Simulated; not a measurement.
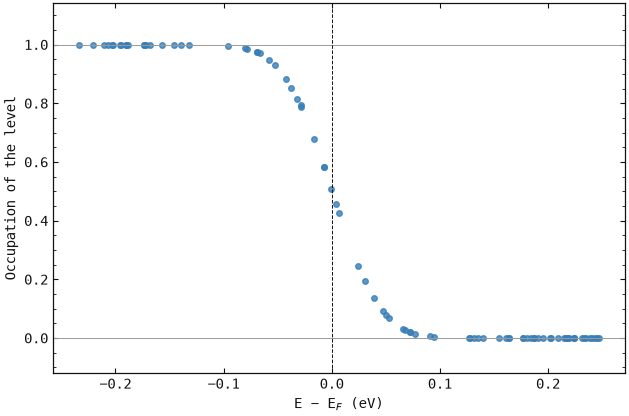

Occupations of the one-electron levels of the k mesh against their energy, from a run on Cm₂Si, space group Fm-3m, 3 atoms in the cell, with the program.

> Which smearing scheme was used (Fermi-Dirac, Gaussian, Methfessel-Paxton or cold), and about what width?

Gaussian smearing with a width of 0.05 eV. The occupations stay between 0 and 1 and die off fast, as an error function; the slope at the Fermi level is 1/(√π × width).

Cost: the run behind this (3 atoms in its input) needed 18 s on 2 threads of Arm Neoverse V1, with a peak memory of 0.59 GiB. The host was shared with other jobs. The program was a development build.
